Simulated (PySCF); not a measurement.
## Two runs on Si$_{4}$H$_{10}$O$_{2}$

System: Si$_{4}$H$_{10}$O$_{2}$, SMILES [SiH3]O[SiH2]O[SiH2][SiH3].
Method of the first run: GIAO PBE0/6-31++G** NMR shielding, non-relativistic, gas phase (PySCF 2.14.0).

The geometry comes from this level: GFN2-xTB. Text and figures count atoms from 1; the logs count them from 0 in places.

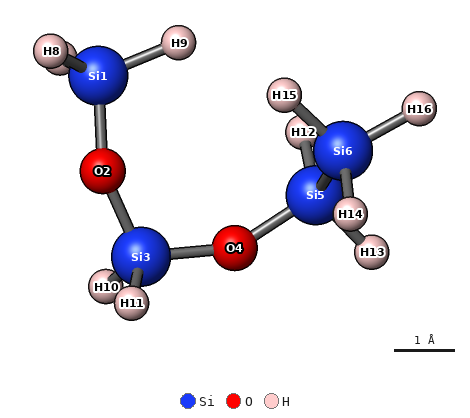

The structure as given in the input (ball-and-stick view, seen at a tilt; atoms are numbered from 1 in the order of the input).

The input, the first run:
```
{"job": {"kind": "nmr", "xc": "PBE0", "basis": "6-31++G**", "pop": true, "scf": {"damp": 0.2}}, "charge": 0, "multiplicity": 1}
Si    -2.415184     0.767385     0.206238
O     -1.744250    -0.446468     1.039169
Si    -0.740112    -1.707262     1.181386
O      0.559056    -1.495205     0.252678
Si     1.466387    -0.574501    -0.741714
Si     2.164987     1.297677     0.400829
H     -3.430716     0.194886    -0.677669
H     -2.990748     1.619453     1.243231
H     -1.382229     1.457368    -0.570454
H     -1.414862    -2.897181     0.687274
H     -0.299045    -1.692272     2.566813
H      0.644389    -0.298851    -1.930778
H      2.507629    -1.530841    -1.137667
H      2.905622     1.011117     1.638066
H      1.082839     2.210115     0.797352
H      3.078638     2.093525    -0.431198
```

The first line tells a small driver script what to run in PySCF; the rest is the geometry in Å.

Launched with:
```bash
OMP_NUM_THREADS=1 python <driver script> task.json out
```

Hardware: 1 CPU thread, shared host.

Output (the first run):
```
damping 0.20 in the first 6 cycles
final grid: 123840 points
cycle   1  E = -1313.6654981548  dE =  4.572e-01  |g| = 9.719e-01  |ddm| = 3.957e+00
cycle   2  E = -1313.6180770064  dE =  4.742e-02  |g| = 1.077e+00  |ddm| = 2.232e+00
cycle   3  E = -1313.6034923099  dE =  1.458e-02  |g| = 1.130e+00  |ddm| = 2.278e+00
cycle   4  E = -1313.5284487745  dE =  7.504e-02  |g| = 1.268e+00  |ddm| = 2.537e+00
cycle   5  E = -1313.5142946967  dE =  1.415e-02  |g| = 1.321e+00  |ddm| = 2.695e+00
cycle   6  E = -1312.6820949341  dE =  8.322e-01  |g| = 2.361e+00  |ddm| = 4.826e+00
cycle   7  E = -1311.7342410784  dE =  9.479e-01  |g| = 3.234e+00  |ddm| = 6.014e+00
cycle   8  E = -1313.8349574840  dE = -2.101e+00  |g| = 1.898e-01  |ddm| = 3.232e+00
cycle   9  E = -1313.8421483027  dE = -7.191e-03  |g| = 4.468e-02  |ddm| = 4.774e-01
cycle  10  E = -1313.8425956235  dE = -4.473e-04  |g| = 1.671e-02  |ddm| = 1.034e-01
cycle  11  E = -1313.8426386032  dE = -4.298e-05  |g| = 7.255e-03  |ddm| = 2.522e-02
cycle  12  E = -1313.8426493778  dE = -1.077e-05  |g| = 7.855e-04  |ddm| = 1.048e-02
cycle  13  E = -1313.8426495300  dE = -1.523e-07  |g| = 1.846e-04  |ddm| = 1.873e-03
cycle  14  E = -1313.8426495402  dE = -1.017e-08  |g| = 2.327e-05  |ddm| = 6.970e-04
cycle  15  E = -1313.8426495404  dE = -1.633e-10  |g| = 4.759e-06  |ddm| = 7.520e-05
converged SCF energy = -1313.8426495404

GIAO shielding tensors (ppm)
atom      isotropic    diamagn.    paramagn.     s11        s22        s33       span
  0 Si     427.810     885.297    -457.486    393.904    397.048    492.480     98.576
  1 O      292.042     386.192     -94.150    243.435    276.813    355.878    112.443
  2 Si     435.231     885.791    -450.560    432.499    434.791    438.402      5.903
  3 O      292.235     392.471    -100.236    243.235    272.814    360.655    117.420
  4 Si     416.288     884.617    -468.329    359.547    395.308    494.010    134.463
  5 Si     502.158     880.652    -378.494    487.711    506.325    512.437     24.726
  6 H       26.496      30.336      -3.841     23.348     24.638     31.500      8.152
  7 H       26.566      30.745      -4.179     23.446     24.601     31.652      8.205
  8 H       26.329      33.647      -7.318     22.540     26.899     29.548      7.009
  9 H       26.769      29.321      -2.551     23.128     24.492     32.689      9.561
 10 H       26.837      29.982      -3.145     23.585     24.580     32.347      8.762
 11 H       25.882      32.412      -6.530     22.843     24.819     29.985      7.142
 12 H       26.046      30.548      -4.501     22.346     24.860     30.933      8.588
 13 H       28.082      29.198      -1.117     25.174     25.782     33.289      8.115
 14 H       28.016      31.041      -3.026     24.554     26.928     32.566      8.011
 15 H       28.484      28.857      -0.373     25.480     25.643     34.328      8.848
```

The input of the second run differs as follows (lines with − go, lines with + come):
```diff
-"basis": "6-31++G**"
+"basis": "aug-cc-pVDZ"
-"scf": {"damp": 0.2}
+"scf": {"aux": "def2-universal-jkfit"}
```

How does the second run compare with the first run?

The total energy of the second run is 31.8 kcal/mol lower, which measures the change of settings and not a stability. The HOMO goes from −8.08 to −8.02 eV. The dipole moment goes from 0.66 to 0.50 D. Of all shieldings, the largest change is that of Si6, by +26.5 ppm. The SCF takes 10 iterations against 15. The basis functions go from 184 to 244.

Output (the second run):
```
final grid: 123840 points
cycle   1  E = -1313.7089886229  dE =  5.440e-01  |g| = 9.980e-01  |ddm| = 1.161e+01
cycle   2  E = -1313.3311345764  dE =  3.779e-01  |g| = 1.690e+00  |ddm| = 4.554e+00
cycle   3  E = -1313.8916707655  dE = -5.605e-01  |g| = 7.477e-02  |ddm| = 3.091e+00
cycle   4  E = -1313.8929666134  dE = -1.296e-03  |g| = 3.447e-02  |ddm| = 4.495e-01
cycle   5  E = -1313.8932611451  dE = -2.945e-04  |g| = 1.378e-02  |ddm| = 9.911e-02
cycle   6  E = -1313.8932977175  dE = -3.657e-05  |g| = 1.886e-03  |ddm| = 2.902e-02
cycle   7  E = -1313.8932985635  dE = -8.460e-07  |g| = 4.252e-04  |ddm| = 5.765e-03
cycle   8  E = -1313.8932986224  dE = -5.897e-08  |g| = 7.478e-05  |ddm| = 1.651e-03
cycle   9  E = -1313.8932986240  dE = -1.534e-09  |g| = 1.806e-05  |ddm| = 3.096e-04
cycle  10  E = -1313.8932986241  dE = -9.550e-11  |g| = 3.361e-06  |ddm| = 7.191e-05
converged SCF energy = -1313.8932986241

GIAO shielding tensors (ppm)
atom      isotropic    diamagn.    paramagn.     s11        s22        s33       span
  0 Si     449.369     892.449    -443.081    410.813    415.882    521.410    110.597
  1 O      297.198     379.678     -82.480    241.388    285.352    364.853    123.465
  2 Si     444.720     891.586    -446.866    436.352    442.325    455.483     19.131
  3 O      298.675     380.552     -81.877    240.841    283.251    371.933    131.093
  4 Si     433.325     888.593    -455.268    375.656    409.399    514.920    139.264
  5 Si     528.612     898.062    -369.451    513.664    532.317    539.854     26.190
  6 H       26.418      28.860      -2.442     23.096     24.505     31.653      8.557
  7 H       26.497      29.171      -2.674     23.116     24.589     31.786      8.670
  8 H       26.231      33.518      -7.287     22.310     26.744     29.639      7.329
  9 H       26.636      29.163      -2.526     22.727     24.388     32.794     10.068
 10 H       26.672      29.688      -3.016     23.182     24.397     32.438      9.256
 11 H       25.781      30.074      -4.293     22.582     24.820     29.942      7.360
 12 H       25.970      28.958      -2.988     22.043     24.913     30.954      8.910
 13 H       28.073      30.565      -2.492     25.192     25.709     33.318      8.126
 14 H       27.999      32.657      -4.657     24.591     26.864     32.543      7.952
 15 H       28.407      29.456      -1.049     25.409     25.543     34.267      8.858
```

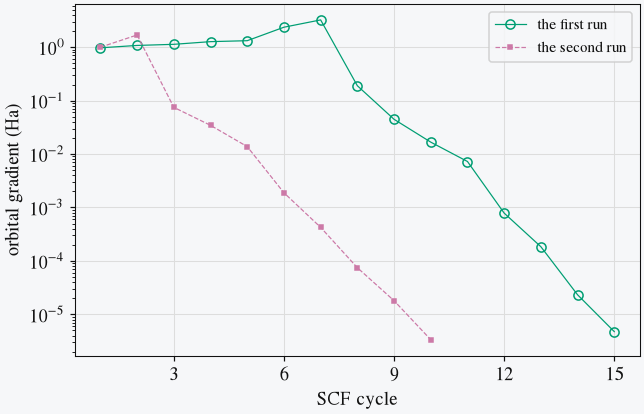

Convergence of the two runs: orbital gradient against the SCF cycle. The first run takes 15 cycles in all, and the second run takes 10.

The two runs side by side:

| quantity | the first run | the second run |
| --- | --- | --- |
| outcome | converged | converged |
| total energy (hartree) | −1313.842650 | −1313.893299 |
| HOMO (eV) | −8.08 | −8.02 |
| LUMO (eV) | −0.63 | −0.62 |
| dipole moment (D) | 0.66 | 0.50 |
| shielding of Si1 (ppm) | 427.8 | 449.4 |
| shielding of O2 (ppm) | 292.0 | 297.2 |
| shielding of Si3 (ppm) | 435.2 | 444.7 |
| shielding of O4 (ppm) | 292.2 | 298.7 |
| shielding of Si5 (ppm) | 416.3 | 433.3 |
| shielding of Si6 (ppm) | 502.2 | 528.6 |
| shielding of H11 (ppm) | 26.8 | 26.7 |
| SCF iterations | 15 | 10 |
| basis functions | 184 | 244 |
| wall time (shared host) | 95 s | 1.9 min |
